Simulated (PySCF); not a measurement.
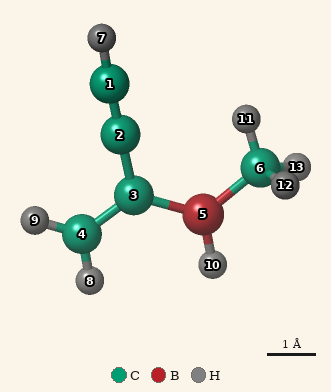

Starting structure of C₅H₇B. A ball-and-stick model, seen at a tilt.

The start comes from GFN2-xTB. Its atoms were then displaced at random by about 0.01 Å.

Method: PBE0-D3(BJ)/def2-SVP geometry optimisation, gas phase (PySCF).

```xyz
13

C     1.5791    1.9274    0.1280
C     1.1492    0.8181    0.0823
C     0.6283   -0.5058    0.0207
C     1.5612   -1.5173    0.0277
B    -0.8964   -0.7383   -0.0490
C    -1.9036    0.4765   -0.0666
H     1.9266    2.9365    0.1594
H     1.2104   -2.5377   -0.0168
H     2.5936   -1.3546    0.0941
H    -1.2941   -1.8357   -0.0916
H    -1.4677    1.4233    0.2220
H    -2.2789    0.5812   -1.0733
H    -2.8018    0.3093    0.5526
```

Where does the relaxation end?

The energy falls by 19.2 kJ/mol in 7 geometry steps. The atom that moves furthest after the best rigid fit is H8 (0.13 Å). By element the largest moves are H 0.13 Å, C 0.09 Å, B 0.06 Å. Near-neighbour distances that change, for instance: C4–H9 1.047 → 1.095 Å, B5–H10 1.168 → 1.215 Å, C6–H12 1.079 → 1.108 Å, C1–C2 1.191 → 1.215 Å. Among the angles between lasting bonds that change: C2–C3–C4 115.8° → 120.9°, C4–C3–B5 124.0° → 119.0°, C3–B5–C6 121.0° → 124.0°. The run took 41 s on 1 thread of Arm Neoverse V1, with other jobs on the host.

History of the run:

```tsv
step	E − E(0), kJ/mol
0	0.00
1	-16.99
2	-18.39
3	-18.88
4	-19.07
5	-19.13
6	-19.19
7	-19.23
```

The structure at the end:

```xyz
13

C     1.6086    2.0086    0.1289
C     1.2113    0.8617    0.0859
C     0.6805   -0.4651    0.0234
C     1.5006   -1.5426    0.0350
B    -0.8677   -0.6912   -0.0461
C    -1.9165    0.4583   -0.0518
H     1.9746    3.0177    0.1678
H     1.0801   -2.5504   -0.0183
H     2.5897   -1.4518    0.1018
H    -1.2314   -1.8467   -0.1334
H    -1.5161    1.4513    0.1975
H    -2.3197    0.5054   -1.0832
H    -2.7879    0.2279    0.5821
```

The end point in the same view:

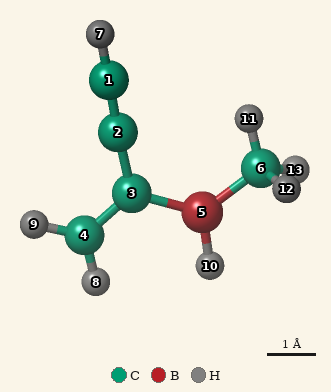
